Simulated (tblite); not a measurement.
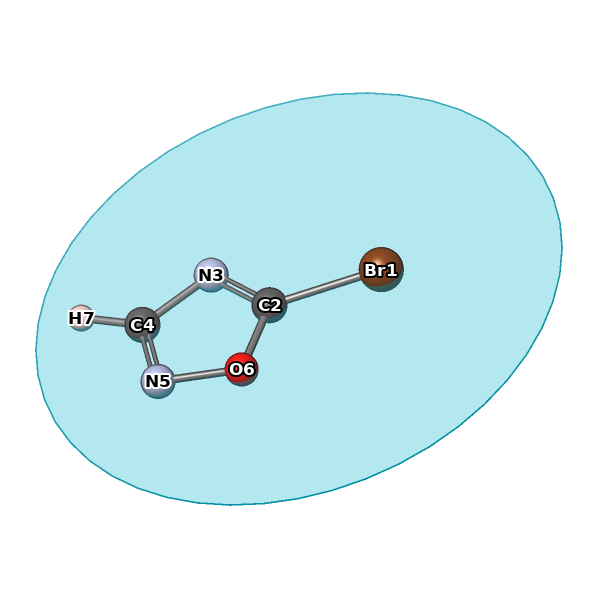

A disc through the centre of mass is drawn in. Distant atoms are faded towards the background colour. The geometry was computed by an optimisation with GFN2-xTB. A GFN2-xTB frequency run at this geometry shows a minimum.

Is the plane of the disc a mirror plane of the structure?

Yes. The reflection leaves Br1, C2, N3, C4, N5, O6, H7 in place. The point group is Cs.
